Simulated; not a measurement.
Cu (Fm-3m, No. 225): a calculation's starting geometry.

```cif
data_structure
_symmetry_space_group_name_H-M 'P 1'
_symmetry_Int_Tables_number 1
_cell_length_a 3.5183
_cell_length_b 3.5183
_cell_length_c 3.5183
_cell_angle_alpha 90.000
_cell_angle_beta 90.000
_cell_angle_gamma 90.000
_cell_volume 43.55
loop_
_atom_site_label
_atom_site_type_symbol
_atom_site_fract_x
_atom_site_fract_y
_atom_site_fract_z
_atom_site_occupancy
Cu1 Cu 0.00000 0.00000 0.00000 1
Cu2 Cu 0.00000 0.50000 0.50000 1
Cu3 Cu 0.50000 0.00000 0.50000 1
Cu4 Cu 0.50000 0.50000 0.00000 1
```

> What will a dark-field STEM-like image along [111] show? The image is simulated as a sum over atoms of Z^1.8, blurred by a 0.94 Å probe (no channelling). Shot noise and the speckle of an amorphous layer were added.

The columns repeat on a hexagonal net with a repeat of 1.44 Å (plane group p6mm). All columns are alike (Cu). The shortest distance between visible columns is 1.44 Å in projection. Along the beam the structure repeats every 6.09 Å (by the cell; the image doesn't show it).

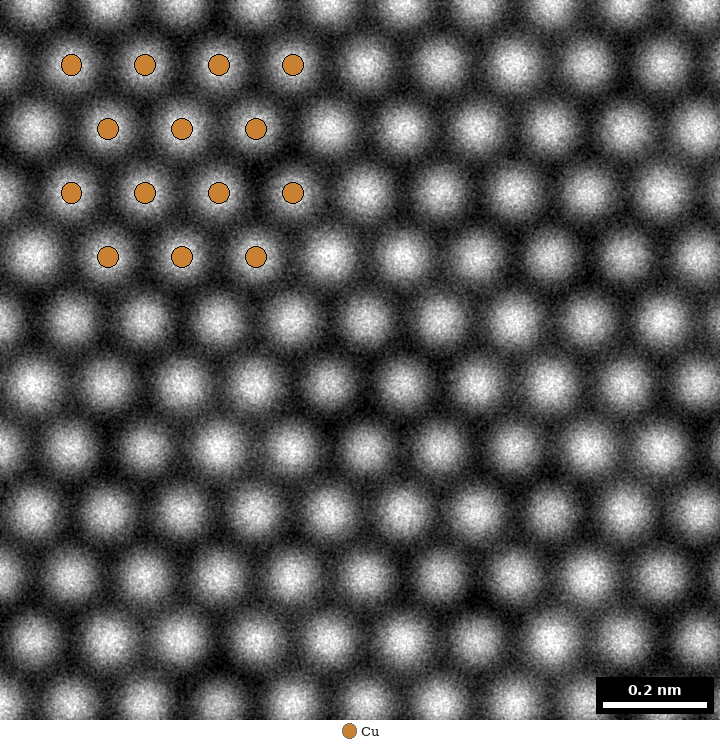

The simulated image, with the columns of the model marked in one corner.

Cost: the LDA single point behind this took 6.9 s on 4 threads (processor not recorded). The program was a development build.
